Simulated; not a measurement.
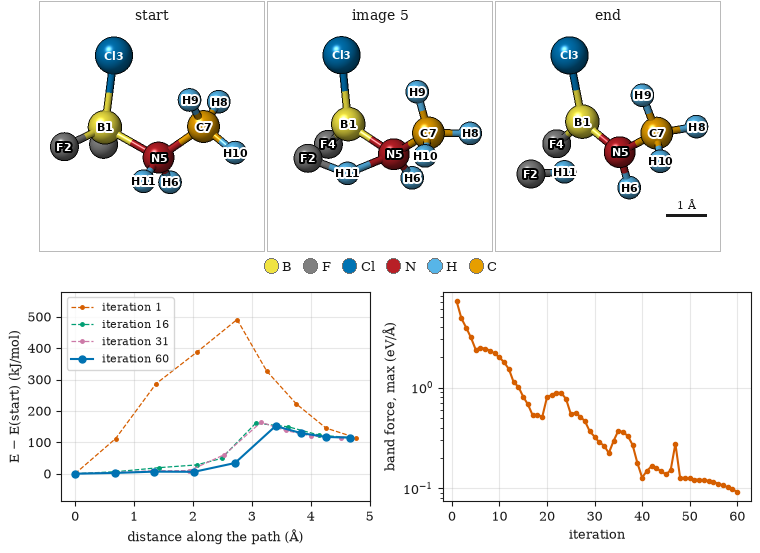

NEB run on CH5BClF2N. Images are numbered from 0 (start) to 8 (end). The plot follows the band through its iterations. The picture is a ball-and-stick view, seen at a tilt.

The calculation used RKS PBE-D4/def2-SVP. Run with 7 movable images; climbing image; force threshold 0.05 eV/Å; iteration limit 60; optimiser FIRE; starting path through a guess of the saddle point.

Judge this run.

The result isn't final. The band hadn't converged when the run stopped after 60 iterations. The largest component of the band force went from 7.2 to 0.092 eV/Å. The barrier read from it is provisional, though the highest image hardly moved in the last two iterations. The first iteration put the highest image at 491.1 kJ/mol. Forward barrier 151.9 kJ/mol, backward barrier 37.0 kJ/mol, with image 5 at the top; the reaction energy is +114.9 kJ/mol.

Cost: 7.8 min on 4 threads of Arm Neoverse V1 (shared host), peak memory 0.16 GiB.
